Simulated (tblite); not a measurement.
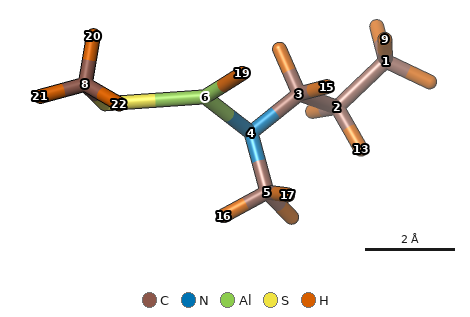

Figure 1. The structure as given in the input (stick view, seen at a tilt; atoms are numbered from 1 in the order of the input). Sticks mark near contacts. Bond lengths as drawn: Al–H 1.60 Å, Al–N 1.92 Å, Al–S 2.27 Å, C–C 1.50 to 1.52 Å, C–H 1.08 to 1.14 Å, C–N 1.42 to 1.44 Å and C–S 1.83 Å.

**Geometry relaxation, with input and output: C5H14AlNS (part 1 of 3)**

System: C5H14AlNS.
Method: GFN2-xTB geometry optimisation, gas phase (tblite 0.8.0).

It belongs to a series of runs on one base structure; here: H on N replaced by nPr.

## Input file
```
{"job": {"kind": "relax", "xc": "GFN2-xTB", "basis": "xTB"}, "charge": 0, "multiplicity": 1}
C     -3.536000     0.663200     0.385800
C     -2.484300    -0.413200     0.597800
C     -1.161700     0.149300     0.176500
N     -0.040600    -0.710500     0.293700
C     -0.047500    -1.851200    -0.591800
Al     1.502700     0.381300    -0.045800
S      3.498800     0.068700     0.983000
C      4.734900     0.960000    -0.038800
H     -3.037700     1.423600    -0.271600
H     -3.824400     1.160300     1.338000
H     -4.396800     0.269500    -0.187000
H     -2.496200    -0.830800     1.623500
H     -2.753100    -1.204400    -0.140600
H     -0.962600     1.020600     0.852000
H     -1.227900     0.636700    -0.846500
H      0.898600    -2.409900    -0.339700
H      0.079000    -1.571900    -1.662800
H     -0.863000    -2.566500    -0.444100
H      1.385000     1.329100    -1.333500
H      4.510500     2.035900     0.152000
H      5.743900     0.678400     0.216000
H      4.468100     0.801400    -1.117900
```

The first line tells a small driver script what to run in tblite; the rest is the geometry in Å.

Run as:
```bash
OMP_NUM_THREADS=1 python <driver script> task.json out
```

## Log
```
step      E/eV     max force
  0    -682.48963    2.201
  1    -682.76512    1.225
  2    -682.88155    0.674
  3    -682.96714    0.542
  4    -683.02834    0.513
  5    -683.05748    0.333
  6    -683.07269    0.293
  7    -683.08987    0.264
  8    -683.10606    0.312
  9    -683.11983    0.256
 10    -683.13046    0.263
 11    -683.14107    0.255
 12    -683.15519    0.344
 13    -683.17615    0.477
 14    -683.20494    0.504
 15    -683.23737    0.501
 16    -683.26879    0.490
 17    -683.29578    0.379
 18    -683.31349    0.367
 19    -683.32899    0.278
 20    -683.34006    0.292
 21    -683.34961    0.209
 22    -683.35834    0.259
 23    -683.36822    0.259
 24    -683.37921    0.269
 25    -683.38851    0.237
 26    -683.39455    0.241
 27    -683.40110    0.214
 28    -683.40868    0.183
 29    -683.41995    0.248
 30    -683.42727    0.312
 31    -683.43463    0.254
 32    -683.43994    0.171
 33    -683.44656    0.221
 34    -683.45366    0.303
 35    -683.46121    0.298
 36    -683.46857    0.187
 37    -683.47451    0.172
 38    -683.48037    0.236
 39    -683.48575    0.208
 40    -683.49326    0.157
 41    -683.49676    0.186
 42    -683.50492    0.204
 43    -683.51032    0.193
 44    -683.51637    0.157
 45    -683.52201    0.173
 46    -683.52710    0.230
 47    -683.53356    0.261
 48    -683.53920    0.173
 49    -683.54553    0.142
 50    -683.54946    0.190
 51    -683.55798    0.243
 52    -683.56466    0.202
 53    -683.57064    0.206
 54    -683.57452    0.219
 55    -683.58003    0.229
 56    -683.58745    0.208
 57    -683.59554    0.165
 58    -683.60346    0.159
 59    -683.61007    0.164
 60    -683.61522    0.157
 61    -683.61965    0.181
 62    -683.62346    0.259
 63    -683.62855    0.195
 64    -683.63605    0.145
 65    -683.64014    0.167
 66    -683.64679    0.178
 67    -683.65201    0.181
 68    -683.65807    0.160
 69    -683.66380    0.168
 70    -683.66933    0.199
 71    -683.67513    0.262
 72    -683.68220    0.272
 73    -683.69046    0.187
 74    -683.69557    0.122
 75    -683.69941    0.110
 76    -683.70273    0.098
 77    -683.70483    0.111
 78    -683.70664    0.073
 79    -683.70809    0.077
 80    -683.70945    0.086
 81    -683.71079    0.091
 82    -683.71239    0.108
 83    -683.71415    0.103
 84    -683.71595    0.096
 85    -683.71801    0.102
 86    -683.72069    0.147
 87    -683.72379    0.134
 88    -683.72693    0.135
 89    -683.72947    0.128
 90    -683.73126    0.129
 91    -683.73327    0.115
 92    -683.73549    0.110
 93    -683.73890    0.120
 94    -683.74010    0.084
 95    -683.74183    0.084
 96    -683.74289    0.074
 97    -683.74435    0.090
 98    -683.74597    0.112
 99    -683.74765    0.094
100    -683.74931    0.111
101    -683.75137    0.119
102    -683.75355    0.118
103    -683.75659    0.141
104    -683.75924    0.100
105    -683.76167    0.092
106    -683.76308    0.079
107    -683.76560    0.096
108    -683.76701    0.072
109    -683.76793    0.049
110    -683.76843    0.054
111    -683.76889    0.049
112    -683.76928    0.043
113    -683.76960    0.045
114    -683.76993    0.044
115    -683.77039    0.058
116    -683.77105    0.065
117    -683.77191    0.077
118    -683.77287    0.083
119    -683.77394    0.076
120    -683.77526    0.103
121    -683.77689    0.099
122    -683.77828    0.075
123    -683.77898    0.064
124    -683.77951    0.062
125    -683.77992    0.047
126    -683.78034    0.037
127    -683.78068    0.028
128    -683.78091    0.022
129    -683.78100    0.022
130    -683.78110    0.019
131    -683.78119    0.017
132    -683.78124    0.017
133    -683.78129    0.017
134    -683.78136    0.018
135    -683.78145    0.020
136    -683.78155    0.021
137    -683.78164    0.023
138    -683.78174    0.028
139    -683.78189    0.026
140    -683.78209    0.030
141    -683.78232    0.039
142    -683.78254    0.039
143    -683.78276    0.039
144    -683.78299    0.037
145    -683.78322    0.033
146    -683.78342    0.037
147    -683.78355    0.030
148    -683.78367    0.026
149    -683.78378    0.026
150    -683.78388    0.024
151    -683.78398    0.026
152    -683.78408    0.017
153    -683.78416    0.015
154    -683.78424    0.017
155    -683.78432    0.024
156    -683.78440    0.024
157    -683.78449    0.020
158    -683.78460    0.028
159    -683.78470    0.033
160    -683.78480    0.028
161    -683.78487    0.018
162    -683.78491    0.012
163    -683.78494    0.011
164    -683.78497    0.015
165    -683.78501    0.015
166    -683.78505    0.011
167    -683.78508    0.011
168    -683.78510    0.009
```

## Trajectory as extended XYZ (Å, eV, eV/Å), 22 of the 169 frames kept, from step=0 to step=168
```
22
Properties=species:S:1:pos:R:3:forces:R:3 step=0 energy=-682.48963
C    -3.5360    0.6632    0.3858   -0.0520   1.0380  -0.2970
C    -2.4843   -0.4132    0.5978   -1.1480  -1.1470  -0.8290
C    -1.1617    0.1493    0.1765    0.2010   1.7750   0.1050
N    -0.0406   -0.7105    0.2937    1.9570   0.5060  -0.0610
C    -0.0475   -1.8512   -0.5918    1.5090  -0.9930  -0.3470
Al    1.5027    0.3813   -0.0458   -0.1250  -0.6580   0.2240
S     3.4988    0.0687    0.9830   -0.6500  -0.2610  -0.0270
C     4.7349    0.9600   -0.0388   -1.4360   1.2320  -1.1250
H    -3.0377    1.4236   -0.2716   -0.8430  -0.3090   0.5780
H    -3.8244    1.1603    1.3380   -0.0410  -0.3980  -0.8290
H    -4.3968    0.2695   -0.1870    0.2560   0.3760   0.7340
H    -2.4962   -0.8308    1.6235    0.2170   0.2420  -0.6430
H    -2.7531   -1.2044   -0.1406    0.3080   0.0100   0.7290
H    -0.9626    1.0206    0.8520    0.1420  -0.1730  -0.1110
H    -1.2279    0.6367   -0.8465   -0.2400  -0.5930   0.4460
H     0.8986   -2.4099   -0.3397   -0.6340   0.2320  -0.2180
H     0.0790   -1.5719   -1.6628   -0.5790  -0.2440   0.3540
H    -0.8630   -2.5665   -0.4441   -0.1270   0.4150  -0.0490
H     1.3850    1.3291   -1.3335    0.1080  -0.2110   0.5150
H     4.5105    2.0359    0.1520    0.6830  -0.6540  -0.0510
H     5.7439    0.6784    0.2160   -0.1110  -0.0890   0.0280
H     4.4681    0.8014   -1.1179    0.6080  -0.0970   0.8740
22
Properties=species:S:1:pos:R:3:forces:R:3 step=8 energy=-683.10606
C    -3.5436    0.6808    0.3617   -0.0760   0.0040   0.0440
C    -2.4805   -0.4238    0.5414   -0.2280   0.1410  -0.0200
C    -1.1241    0.1808    0.1734   -0.0390   0.0620  -0.0500
N     0.0628   -0.6678    0.2448    0.2350   0.0740  -0.1290
C     0.0180   -1.8659   -0.5963   -0.0410  -0.0970  -0.0250
Al    1.5498    0.3372   -0.0454   -0.0190  -0.1940   0.2440
S     3.4659    0.0464    0.9810   -0.0500   0.0140   0.0440
C     4.6467    0.9995   -0.0636    0.1080   0.0100  -0.0310
H    -3.1445    1.4839   -0.2683   -0.1720  -0.2070   0.1000
H    -3.8343    1.1297    1.3140    0.1220  -0.1170  -0.1040
H    -4.4508    0.3015   -0.1150    0.1740  -0.0060   0.1170
H    -2.4760   -0.8033    1.5662    0.0410   0.0720  -0.0800
H    -2.7117   -1.2629   -0.1178    0.0450   0.0760  -0.0150
H    -0.9320    1.0242    0.8562    0.0450  -0.0140  -0.0840
H    -1.2460    0.5973   -0.8387    0.0720   0.0460  -0.0600
H     0.9139   -2.4576   -0.3754   -0.1110   0.0680  -0.0770
H     0.0102   -1.6287   -1.6696   -0.0500  -0.0690   0.0550
H    -0.8638   -2.4705   -0.3841   -0.0230  -0.0620   0.1230
H     1.4343    1.3065   -1.2219    0.1460   0.2310  -0.0880
H     4.5631    2.0645    0.1444   -0.0780  -0.1070  -0.0600
H     5.6336    0.6557    0.2336   -0.0170   0.0020  -0.0040
H     4.4987    0.7919   -1.1222   -0.0850   0.0720   0.0990
22
Properties=species:S:1:pos:R:3:forces:R:3 step=16 energy=-683.26879
C    -3.5782    0.6386    0.3949   -0.0450   0.1430  -0.0880
C    -2.4223   -0.3708    0.4553   -0.2820  -0.0040   0.1570
C    -1.0781    0.2456    0.0571   -0.0490   0.0070  -0.1380
N     0.1064   -0.6220    0.0510    0.1730  -0.1050   0.2750
C    -0.0556   -1.9244   -0.5913    0.0980   0.0410  -0.1220
Al    1.6243    0.3561    0.0043   -0.0320  -0.0420  -0.1090
S     3.4946    0.0377    1.1074    0.0010  -0.0330  -0.0220
C     4.5989    0.9755   -0.0322    0.0590   0.1510  -0.1040
H    -3.3562    1.4506   -0.2929    0.0570   0.0630   0.0070
H    -3.7588    1.0580    1.3870   -0.0040   0.0480  -0.2380
H    -4.5040    0.1777    0.0405    0.1880  -0.0400   0.1890
H    -2.3934   -0.7168    1.4818    0.2990  -0.3500   0.1680
H    -2.6689   -1.2185   -0.1844    0.1680   0.0460  -0.0800
H    -0.8360    1.0720    0.7505   -0.0470  -0.0550  -0.1640
H    -1.1931    0.6666   -0.9446   -0.2080   0.2390  -0.1640
H     0.8733   -2.4937   -0.4641   -0.1350   0.1190   0.0830
H    -0.2114   -1.8054   -1.6705   -0.2020  -0.1290   0.0220
H    -0.8851   -2.4979   -0.1622    0.1570   0.0940  -0.0140
H     1.7404    1.4929   -1.0461   -0.0460   0.0150   0.0880
H     4.4982    2.0450    0.1299    0.0230   0.0110   0.2390
H     5.6084    0.6513    0.2138   -0.1160   0.0630  -0.0770
H     4.3860    0.8013   -1.0867   -0.0570  -0.2820   0.0920
22
Properties=species:S:1:pos:R:3:forces:R:3 step=24 energy=-683.37921
C    -3.5579    0.6184    0.4232   -0.0830   0.0850  -0.0150
C    -2.3726   -0.3553    0.4274   -0.1780  -0.0460   0.0370
C    -1.0722    0.2906   -0.0348    0.0450   0.0720  -0.0580
N     0.1039   -0.5845   -0.0557    0.2560   0.0010   0.0830
C    -0.0959   -1.9295   -0.5856    0.0280  -0.0160  -0.0290
Al    1.6489    0.3444   -0.0043    0.0510   0.1480  -0.0380
S     3.4988    0.0087    1.1526   -0.0920  -0.1220   0.0580
C     4.5603    0.9691   -0.0035    0.0080  -0.0080  -0.0300
H    -3.4299    1.4094   -0.3142    0.1170  -0.0810  -0.0580
H    -3.7116    1.1038    1.3858    0.1610  -0.0830   0.0050
H    -4.4777    0.0936    0.1688    0.0390  -0.0250   0.0920
H    -2.2362   -0.7820    1.4192   -0.0020  -0.0010   0.1300
H    -2.6022   -1.1770   -0.2481   -0.0490  -0.0350  -0.1060
H    -0.8082    1.1216    0.6339    0.0040   0.0860   0.0140
H    -1.2491    0.7244   -1.0242   -0.0450   0.0350  -0.1820
H     0.8503   -2.4736   -0.5064   -0.0450   0.0910  -0.0020
H    -0.3922   -1.9140   -1.6402   -0.0500   0.0030  -0.0110
H    -0.8527   -2.4824   -0.0224    0.0560   0.0210   0.0430
H     1.8524    1.5973   -0.9120   -0.1660  -0.1140   0.0530
H     4.4569    2.0355    0.1869   -0.0440  -0.0750  -0.0290
H     5.5866    0.6677    0.1836   -0.0430  -0.0370   0.0470
H     4.2901    0.7333   -1.0318    0.0330   0.1010  -0.0030
22
Properties=species:S:1:pos:R:3:forces:R:3 step=32 energy=-683.43994
C    -3.5114    0.5935    0.4447   -0.0640   0.0900   0.0150
C    -2.3277   -0.3656    0.3954   -0.1580  -0.0200  -0.0150
C    -1.0679    0.3262   -0.1141   -0.0030  -0.0080  -0.0260
N     0.1187   -0.5253   -0.1341    0.0960  -0.1090   0.0230
C    -0.1037   -1.8955   -0.5724    0.0020  -0.1130   0.0070
Al    1.6585    0.3696    0.0114   -0.0620   0.1330  -0.0400
S     3.4720   -0.0820    1.1695   -0.0460  -0.0080  -0.0800
C     4.5097    0.9293    0.0297    0.0480   0.0430  -0.0430
H    -3.4131    1.3165   -0.3644   -0.1620   0.0060   0.0530
H    -3.5583    1.1285    1.3892    0.0740   0.0790  -0.0200
H    -4.4502    0.0538    0.3197    0.0740   0.0590   0.0290
H    -2.1498   -0.8122    1.3740    0.0170   0.0030   0.0170
H    -2.5829   -1.1561   -0.3078    0.0330  -0.1440  -0.0050
H    -0.8165    1.1912    0.5162   -0.0190   0.0160   0.0180
H    -1.2934    0.7192   -1.1147    0.0410  -0.0270  -0.0950
H     0.8566   -2.4153   -0.5590    0.0040   0.0380  -0.0700
H    -0.5244   -1.9492   -1.5859    0.0790   0.0640   0.0650
H    -0.7775   -2.4279    0.1045    0.0220  -0.0290   0.0050
H     1.7739    1.6520   -0.8396    0.0210   0.0210   0.0390
H     4.3893    1.9903    0.2343   -0.0250  -0.0240   0.0960
H     5.5375    0.6363    0.2138    0.0190  -0.0070   0.0080
H     4.2502    0.7420   -1.0119    0.0100  -0.0610   0.0180
22
Properties=species:S:1:pos:R:3:forces:R:3 step=40 energy=-683.49326
C    -3.4775    0.5964    0.4692   -0.0840   0.0660  -0.0120
C    -2.3109   -0.3756    0.3415   -0.1480   0.0360   0.0390
C    -1.0724    0.3218   -0.2099   -0.0230  -0.0070   0.0340
N     0.1282   -0.5022   -0.1602    0.0420  -0.1320  -0.0420
C    -0.0813   -1.8867   -0.5490   -0.0090  -0.1450  -0.0600
Al    1.6157    0.4578    0.0188    0.0370  -0.0150  -0.0480
S     3.4032   -0.1772    1.1140    0.0970  -0.0330   0.0210
C     4.4796    0.8871    0.0631   -0.0050   0.0440  -0.0280
H    -3.5237    1.2645   -0.3906    0.0060  -0.0720   0.0040
H    -3.3613    1.2065    1.3632   -0.0560   0.0070  -0.0460
H    -4.4228    0.0582    0.5262    0.0580   0.0470   0.0940
H    -2.0888   -0.8060    1.3200    0.0370   0.0110   0.0020
H    -2.5800   -1.1927   -0.3294   -0.0770   0.0510  -0.0090
H    -0.8521    1.2183    0.3858   -0.0070   0.0990  -0.0080
H    -1.2821    0.6603   -1.2354   -0.0440  -0.0680  -0.0050
H     0.8853   -2.3806   -0.6495    0.0440   0.0420   0.0270
H    -0.6050   -1.9525   -1.5101    0.0500  -0.0080   0.0070
H    -0.6630   -2.4314    0.2030    0.0430   0.0000  -0.0640
H     1.7219    1.7774   -0.7615    0.0150   0.0750   0.0560
H     4.3218    1.9293    0.3270    0.0460   0.0320  -0.0040
H     5.5127    0.6102    0.2508   -0.0670  -0.0380   0.0640
H     4.2421    0.7366   -0.9887    0.0440   0.0090  -0.0210
```

The GFN2-xTB geometry optimisation behind this (22 atoms in its input) took 5.5 s on one thread of Intel Xeon at 2.5 GHz, with a peak memory of 0.18 GiB. The host was shared, so the time is rough.
